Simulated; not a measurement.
# Electron bands of In₂S₂ monolayer

In₂S₂ monolayer; a = 3.874 Å in the plane. The bands below were computed with PBE (a plane-wave cutoff of 420 eV and 12 × 12 × 1 k-points). Zero is the top of the valence band.

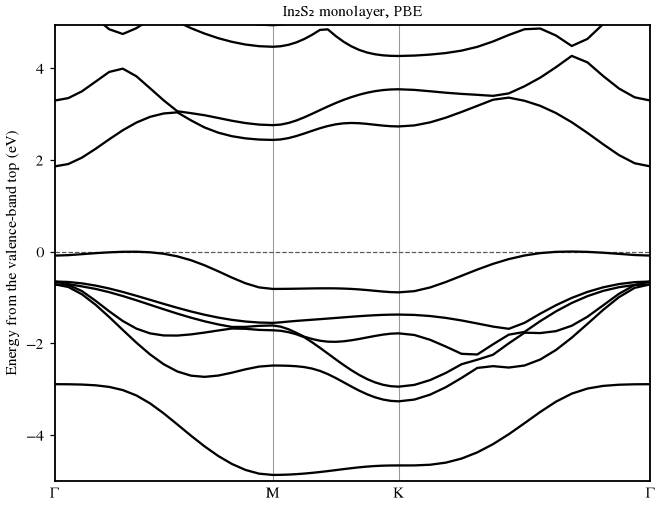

Along this path the valence-band top lies between Γ and K (about 31 % of the way from Γ) and the conduction-band bottom at Γ. The gap between them is 1.86 eV and indirect; the smallest vertical gap is 1.95 eV, at Γ. Another maximum, between Γ and M (about 37 % of the way from Γ), lies only 4 meV lower. The top valence bands (6 of them) reach down to −4.9 eV. PBE as a rule gives too small a gap, so the measured one is probably larger. Spin–orbit coupling is left out.

The run (SCF, bands and DOS, PBE-D3(BJ), InS, 4 atoms, k-mesh 12×12×1, cutoff 420 eV) took 7.5 s on 2 threads of Intel Xeon 6975P-C (Granite Rapids), shared host.
